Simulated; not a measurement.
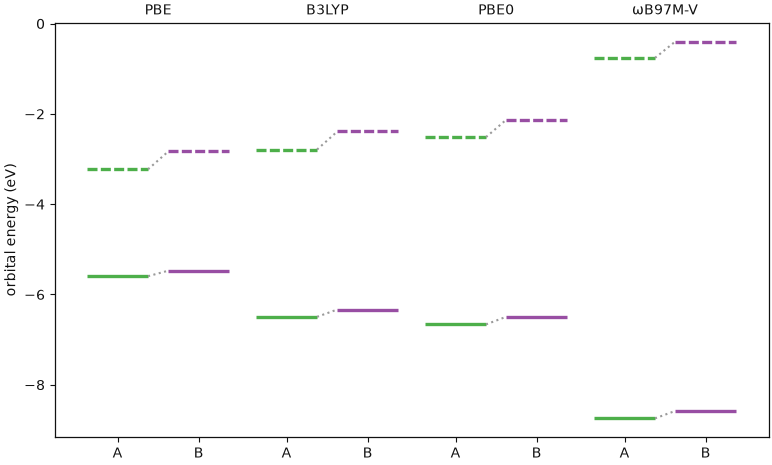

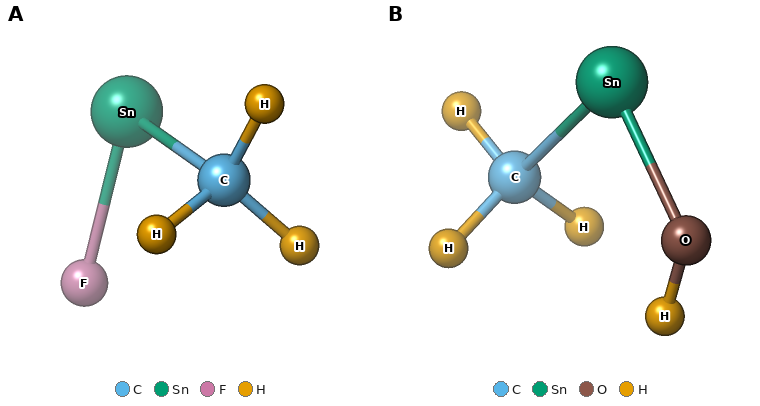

One change: A, CH₃FSn (SMILES [CH3][Sn][F]), becomes B, CH₄OSn (SMILES [CH3][Sn][OH]). F on Sn is replaced by OH. HOMO (solid) and LUMO (dashed) computed in def2-TZVPP at PBE0-D4/def2-TZVP geometries, both minima by their frequencies, gas phase.

Question: What does the change do to HOMO and LUMO?

Answer: PBE: the HOMO rises by 0.12 eV, the LUMO rises by 0.40 eV, and the separation goes from 2.37 to 2.64 eV. B3LYP: the HOMO rises by 0.16 eV, the LUMO rises by 0.40 eV, and the separation goes from 3.71 to 3.94 eV. PBE0: the HOMO rises by 0.17 eV, the LUMO rises by 0.39 eV, and the separation goes from 4.15 to 4.37 eV. ωB97M-V: the HOMO rises by 0.17 eV, the LUMO rises by 0.36 eV, and the separation goes from 7.99 to 8.18 eV.

Question: Do the functionals agree on the effect?

Answer: They agree on the direction for both levels; the HOMO shift lies between 0.12 and 0.17 eV and the LUMO shift between 0.36 and 0.40 eV, while the separations themselves differ by up to 5.6 eV between functionals.

Caveats: core potentials past krypton; spin-orbit coupling is left out, and with Sn it can shift these values.
